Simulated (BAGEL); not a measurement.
**UHF/def2-SVPD (density fitting with cc-pvqz-jkfit) run of C3H3 (cyclopropenyl radical)**

Aim: the energy change on altering one bond length of C3H3 (cyclopropenyl radical) at UHF/def2-SVPD (density fitting with cc-pvqz-jkfit), from 2 runs. 

The results are computed with BAGEL 1.2.2.

1 further run of the same task is left out (set aside as unsound or not needed).

### 1 Starting point

C3H3 has 6 atoms, charge 0, and is taken as a doublet. SMILES: `[CH]1C=C1`. Geometry: relaxed at PBE0-D4/def2-TZVP.

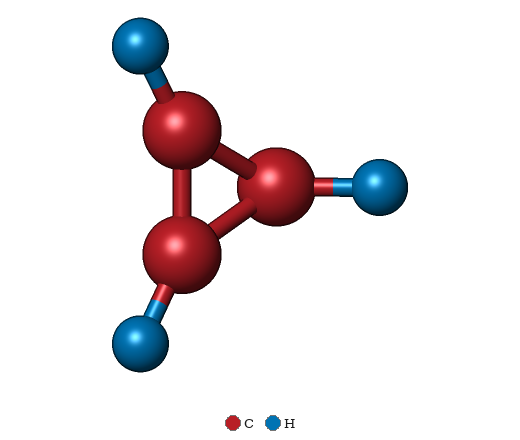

The structure, seen from a chosen angle (carbon red, hydrogen blue).

### 2 A single-point energy at UHF/def2-SVPD (density fitting with cc-pvqz-jkfit)

The input, input.json:

```json
{ "bagel" : [

{
  "title" : "molecule",
  "basis" : "def2-svpd.json",
  "df_basis" : "cc-pvqz-jkfit",
  "angstrom" : "true",
  "geometry" : [
    { "atom" : "C", "xyz" : [   -0.672510,   -0.511460,   -0.389220 ] },
    { "atom" : "C", "xyz" : [    0.569550,    0.236690,   -0.449260 ] },
    { "atom" : "C", "xyz" : [    0.154530,   -0.120620,    0.737460 ] },
    { "atom" : "H", "xyz" : [   -1.684210,   -0.200530,   -0.649440 ] },
    { "atom" : "H", "xyz" : [    1.315420,    0.727680,   -1.051860 ] },
    { "atom" : "H", "xyz" : [    0.317210,   -0.131770,    1.802310 ] }
  ]
},
{ "title" : "uhf", "nopen" : 1 },
{ "title" : "print", "file" : "orbitals.molden", "orbitals" : "true" }

]}
```

The basis set def2-SVPD is read from a file made from the Basis Set Exchange's data (not shown).

Command:

```console
$ BAGEL_NUM_THREADS=1 BAGEL input.json > input.out
```

What it wrote:

```text
* using 1 threads per process

  ===============================================================
  ===============================================================

  *** Geometry ***

  { "atom" : "C", "xyz" : [     -1.270860,     -0.966519,     -0.735519 ] },
  { "atom" : "C", "xyz" : [      1.076294,      0.447279,     -0.848978 ] },
  { "atom" : "C", "xyz" : [      0.292019,     -0.227939,      1.393597 ] },
  { "atom" : "H", "xyz" : [     -3.182696,     -0.378947,     -1.227264 ] },
  { "atom" : "H", "xyz" : [      2.485784,      1.375116,     -1.987727 ] },
  { "atom" : "H", "xyz" : [      0.599440,     -0.249009,      3.405872 ] },

  Number of auxiliary basis functions:      471

  Since a DF basis is specified, we compute 2- and 3-index integrals:
    o Being stored without compression. Storage requirement is 0.027 GB

  Number of basis functions:       84
  Number of electrons      :       21

    * METHOD: MOLECULE                             0.15

  *** Open-shell HF ***

  === Nuclear Repulsion ===
    58.2705417905

      * DIIS with orbital gradients will be used.

  === UHF iteration (def2-svpd.json) ===
      0       -115.01554908          0.02872050           0.06
      1       -115.09786707          0.01372986           0.06
      2       -115.11011628          0.00543360           0.06
      3       -115.11271650          0.00153526           0.06
      4       -115.11348687          0.00057889           0.06
      5       -115.11365600          0.00030188           0.06
      6       -115.11371841          0.00004934           0.05
      7       -115.11372395          0.00001778           0.05
      8       -115.11372622          0.00000613           0.05
      9       -115.11372683          0.00000281           0.05
     10       -115.11372696          0.00000117           0.06
     11       -115.11372698          0.00000032           0.05
     12       -115.11372698          0.00000013           0.06
     13       -115.11372698          0.00000007           0.07
     14       -115.11372698          0.00000005           0.06
     15       -115.11372698          0.00000005           0.06
     16       -115.11372698          0.00000004           0.06
     17       -115.11372698          0.00000004           0.06
     18       -115.11372698          0.00000003           0.05
     19       -115.11372698          0.00000002           0.05
     20       -115.11372698          0.00000001           0.05
     21       -115.11372698          0.00000001           0.05
    * SCF iteration converged.

    * S^2 (UHF) is 0.7613

    * Permanent dipole moment:
           (   -0.257986,    -0.404097,    -0.211832) a.u.

    * METHOD: UHF                                  1.32

    * METHOD: PRINT                                0.01

  ===============================================================
```

It took 1.9 s on 1 thread of Intel Xeon 6975P-C (Granite Rapids), shared host; peak memory 0.089 GiB.

### 3 The distorted shape, same level

The input, job.json:

```json
{ "bagel" : [

{
  "title" : "molecule",
  "basis" : "def2-svpd.json",
  "df_basis" : "cc-pvqz-jkfit",
  "angstrom" : "true",
  "geometry" : [
    { "atom" : "C", "xyz" : [       0.136888,      -0.760216,      -0.181034 ] },
    { "atom" : "C", "xyz" : [       1.378948,      -0.012066,      -0.241074 ] },
    { "atom" : "C", "xyz" : [       0.963928,      -0.369376,       0.945646 ] },
    { "atom" : "H", "xyz" : [      -1.684210,      -0.200530,      -0.649440 ] },
    { "atom" : "H", "xyz" : [       2.124818,       0.478924,      -0.843674 ] },
    { "atom" : "H", "xyz" : [       1.126608,      -0.380526,       2.010496 ] }
  ]
},

{ "title" : "uhf", "nopen" : 1 },

{ "title" : "print", "file" : "orbitals.molden", "orbitals" : "true" }

]}
```

The basis set def2-SVPD is read from a file made from the Basis Set Exchange's data (not shown).

Command:

```console
$ BAGEL_NUM_THREADS=1 BAGEL job.json > job.out
```

What it wrote:

```text
* using 1 threads per process

  ===============================================================
  ===============================================================

  *** Geometry ***

  { "atom" : "C", "xyz" : [      0.258681,     -1.436600,     -0.342105 ] },
  { "atom" : "C", "xyz" : [      2.605834,     -0.022801,     -0.455564 ] },
  { "atom" : "C", "xyz" : [      1.821560,     -0.698019,      1.787012 ] },
  { "atom" : "H", "xyz" : [     -3.182696,     -0.378947,     -1.227264 ] },
  { "atom" : "H", "xyz" : [      4.015324,      0.905035,     -1.594313 ] },
  { "atom" : "H", "xyz" : [      2.128981,     -0.719090,      3.799287 ] },

  Number of auxiliary basis functions:      471

  Since a DF basis is specified, we compute 2- and 3-index integrals:
    o Being stored without compression. Storage requirement is 0.027 GB

  Number of basis functions:       84
  Number of electrons      :       21

    * METHOD: MOLECULE                             0.14

  *** Open-shell HF ***

  === Nuclear Repulsion ===
    56.2101967456

      * DIIS with orbital gradients will be used.

  === UHF iteration (def2-svpd.json) ===
      0       -114.92447374          0.02430994           0.06
      1       -115.00565055          0.01180954           0.05
      2       -115.02301529          0.00446643           0.05
      3       -115.02772091          0.00157704           0.05
      4       -115.03076483          0.00075089           0.05
      5       -115.03160310          0.00037343           0.05
      6       -115.03177286          0.00011888           0.05
      7       -115.03180241          0.00006212           0.05
      8       -115.03181580          0.00002730           0.05
      9       -115.03182038          0.00001572           0.05
     10       -115.03182197          0.00001035           0.05
     11       -115.03182294          0.00000579           0.05
     12       -115.03182320          0.00000314           0.05
     13       -115.03182330          0.00000138           0.05
     14       -115.03182331          0.00000052           0.05
     15       -115.03182331          0.00000026           0.05
     16       -115.03182332          0.00000012           0.05
     17       -115.03182332          0.00000007           0.05
     18       -115.03182332          0.00000003           0.05
     19       -115.03182332          0.00000001           0.05
     20       -115.03182332          0.00000001           0.05
    * SCF iteration converged.

    * S^2 (UHF) is 0.8807

    * Permanent dipole moment:
           (   -1.201033,    -0.472862,    -0.562451) a.u.

    * METHOD: UHF                                  1.11

    * METHOD: PRINT                                0.01

  ===============================================================
```

It took 1.6 s on 1 thread of Intel Xeon 6975P-C (Granite Rapids), shared host; peak memory 0.091 GiB.

### 4 What came out

At UHF/def2-SVPD (density fitting with cc-pvqz-jkfit):

```
                                                         quantity          value
                                        first shape: total energy  -115.11373 Eh
                                       first shape: dipole moment         1.33 D
                                                first shape: ⟨S²⟩          0.761
                                    distorted shape: total energy  -115.03182 Eh
                                   distorted shape: dipole moment         3.58 D
                                            distorted shape: ⟨S²⟩          0.881
energy change with the C1–H4 bond stretched from 1.090 to 1.962 Å       2.229 eV
```

In words: With the C1–H4 bond stretched from 1.090 to 1.962 Å the energy rises by 2.23 eV (51 kcal/mol). The first shape isn't relaxed at this level, so the change isn't measured from a minimum. ⟨S²⟩ (distorted shape) is 0.88 where a pure doublet has 0.75: the reference is spin-contaminated.
